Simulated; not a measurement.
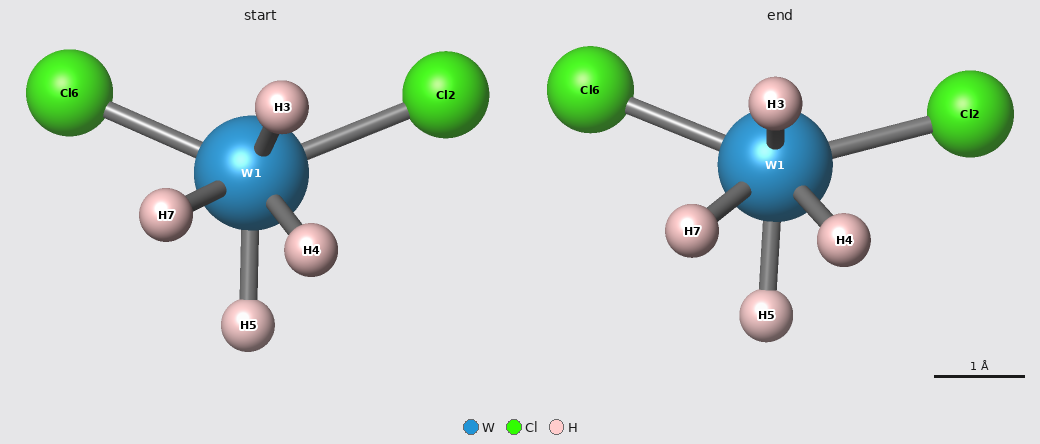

The structure of WH$_{4}$Cl$_{2}$ before (left) and after (right) a relaxation, at one scale.

A ball-and-stick model, seen at a tilt.

The run was meant to prepare an end point of a later path (reaction) calculation, from a guessed geometry; whether the relaxed structure still is that end point isn't judged here.

The calculation used an electronic-structure code, RKS PBE-D4/def2-SVP. Settings: no spin polarisation; force threshold 0.03 eV/Å; at most 50 steps.

Summarise the run.

Answer. H3 moves most after the best rigid fit: 0.31 Å. Largest moves by element: H 0.31 Å, Cl 0.24 Å, W 0.11 Å. Among the contacts that change: W1–Cl2 2.357 → 2.292 Å, W1–H3 1.697 → 1.669 Å, W1–H5 1.693 → 1.685 Å, W1–Cl6 2.285 → 2.292 Å. Among the angles between lasting bonds that change: Cl2–W1–H3 77.1° → 94.6°, H5–W1–H7 74.8° → 64.3°, H3–W1–Cl6 103.0° → 94.5°. Over 5 accepted moves (7 points after the start) the energy falls by 10.6 kJ/mol. The largest force component goes from 1.1 to 0.005 eV/Å. The line search rejected the trial steps at points 3, 6 of the run, counted from 0. The run took 31 s on 1 thread of Arm Neoverse V1 (shared host), peak memory 0.12 GiB.
